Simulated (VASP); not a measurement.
# MgI₂ and CaI₂: how the bands change down the column

MgI₂ and CaI₂ in single layers of one structure, both calculated in VASP with the PBE functional and spin–orbit coupling. They differ in one element alone, Mg and Ca, which stand in one column of the periodic table. Each panel has its zero at its own valence-band top.

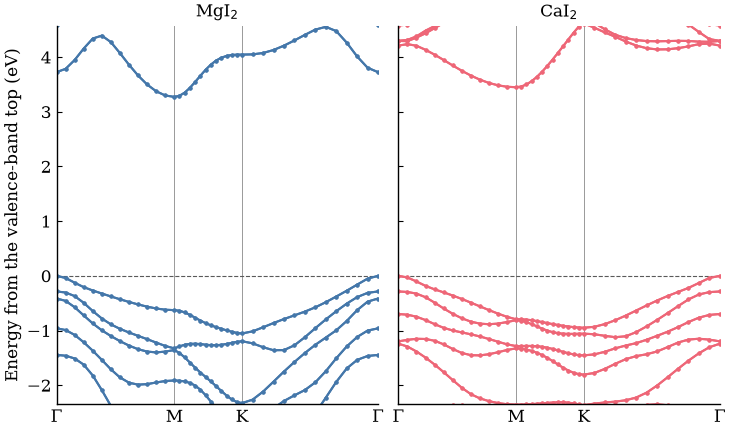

| compound | a (Å) | gap on the path (eV) | kind | valence top | conduction bottom |
| --- | --- | --- | --- | --- | --- |
| MgI₂ | 4.13 | 3.27 | indirect | Γ | M |
| CaI₂ | 4.44 | 3.45 | indirect | Γ | M |

From MgI₂ to CaI₂ the gap rises, from 3.27 to 3.45 eV. Both gaps are indirect on this path. Spin–orbit coupling is included.

Wall times of the underlying runs (VASP, SCF and bands, PBE+D3(BJ), spin-orbit, 3 atoms, k-mesh 9×9×1, cutoff 350 eV), all on 4 MPI ranks of AMD EPYC 7R43 (Zen 3), shared host:

| formula | wall time |
| --- | --- |
| MgI2 | 75 s |
| CaI2 | 2.4 min |
